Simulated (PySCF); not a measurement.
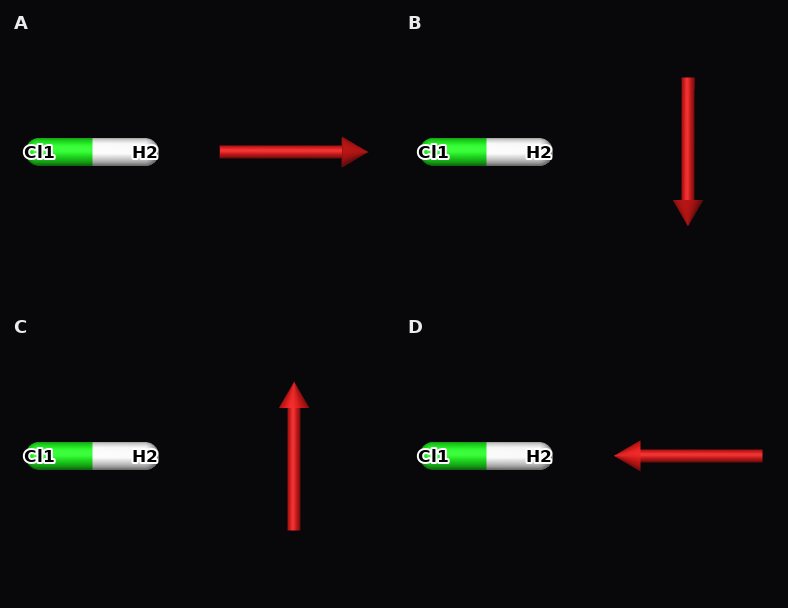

The same molecule four times, each with an arrow. Computed geometry: GFN2-xTB optimisation. No frequency run is at hand to confirm it as a minimum. Properties computed with B3LYP/pcJ-1, gas phase (PySCF 2.14.0).

### Which arrow points along the dipole moment, from the negative to the positive end?

A. The dipole moment is 1.42 D; it points from the side of Cl1 to the side of H2 (the outermost atoms at the two ends).

The B3LYP/pcJ-1 indirect spin-spin coupling run behind this (2 atoms in its input) needed 0.4 s of wall time on one thread (processor not recorded).
